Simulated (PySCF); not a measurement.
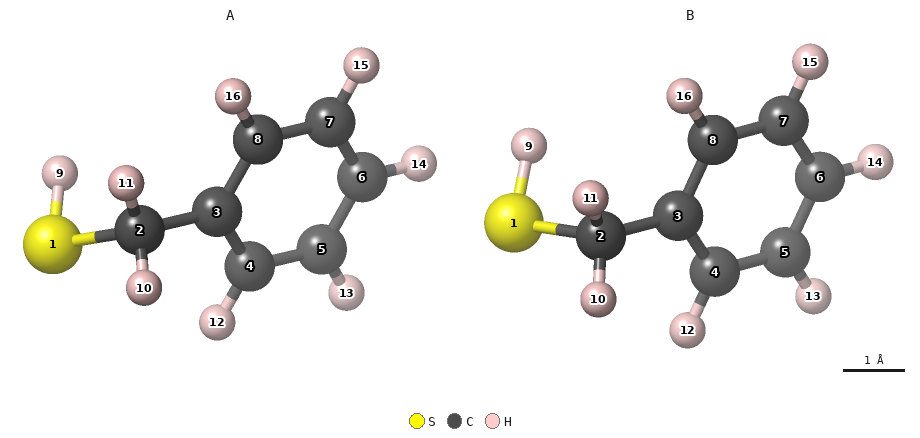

Two geometries of C$_{7}$H$_{8}$S, drawn at one scale. One is the start of a relaxation, the other its converged end. A ball-and-stick model, seen at a tilt.

All numbers below come from PBE0-D3(BJ)/def2-SVP geometry optimisation, gas phase in PySCF. 

Question: Which geometry has the lower energy?

Answer: Structure A is the relaxed one. The start comes from GFN2-xTB. After 10 geometry steps the energy has fallen by 5.89 kJ/mol. The largest force component goes from 0.66 to 0.017 eV/Å. The forces were under the threshold at step 2, but the run went on from there. The atom that moves furthest after the best rigid fit is H9 (0.57 Å). By element the largest moves are H 0.57 Å, S 0.36 Å, C 0.15 Å. Near-neighbour distances that change, for instance: S1–H9 1.331 → 1.351 Å, S1–C2 1.842 → 1.825 Å, C4–H12 1.080 → 1.093 Å, C2–H10 1.089 → 1.102 Å. Among the angles between lasting bonds that change: S1–C2–C3 111.1° → 114.4°, H10–C2–H11 109.7° → 107.0°, S1–C2–H11 107.4° → 109.8°. Groups turn about C2–C3 by about 20°.

Timing: the PBE0-D3(BJ)/def2-SVP geometry optimisation behind this (16 atoms in its input) took 95 s of wall time on one thread (processor not recorded).
